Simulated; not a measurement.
# Au/Be₂C/Cd, plane by plane

A film of Be₂C between Au and Cd, with empty space beyond the electrodes. The atoms were relaxed with PBE.

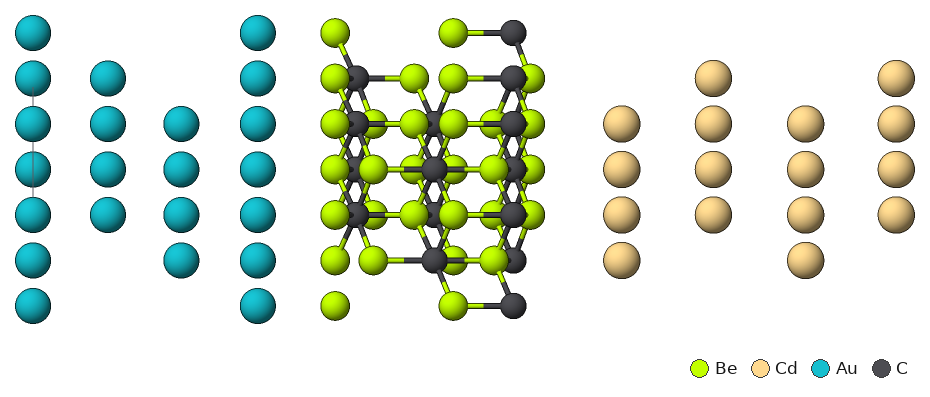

Be₂C has the fluorite structure here. Left to right the picture shows four planes of Au, nine planes that each hold Be or C, and four planes of Cd. From its first to its last plane the Be₂C film measures 6.31 Å. Next to it the electrodes' nearest planes stand 2.50 Å away on the left and 2.96 Å on the right. To share one net in the plane, the materials are stretched (+) or compressed (−) along the interface: Be₂C by −3.9 % and Cd by −2.9 %.

```
plane  atoms  distance to the next (Å)
    1   1 Au                      2.42
    2   1 Au                      2.37
    3   1 Au                      2.47
    4   1 Au                      2.50
    5   1 Be                      0.68
    6    1 C                      0.56
    7   1 Be                      1.33
    8   1 Be                      0.66
    9    1 C                      0.60
   10   1 Be                      1.32
   11   1 Be                      0.62
   12    1 C                      0.55
   13   1 Be                      2.96
   14   1 Cd                      2.96
   15   1 Cd                      2.98
   16   1 Cd                      2.93
   17   1 Cd
```

Run time: 2 min on 4 threads of Arm Neoverse V1, shared host (relaxation of atoms, PBE, Be6Cd4Au4C3, 17 atoms, k-mesh 12×12×1, cutoff 420 eV).
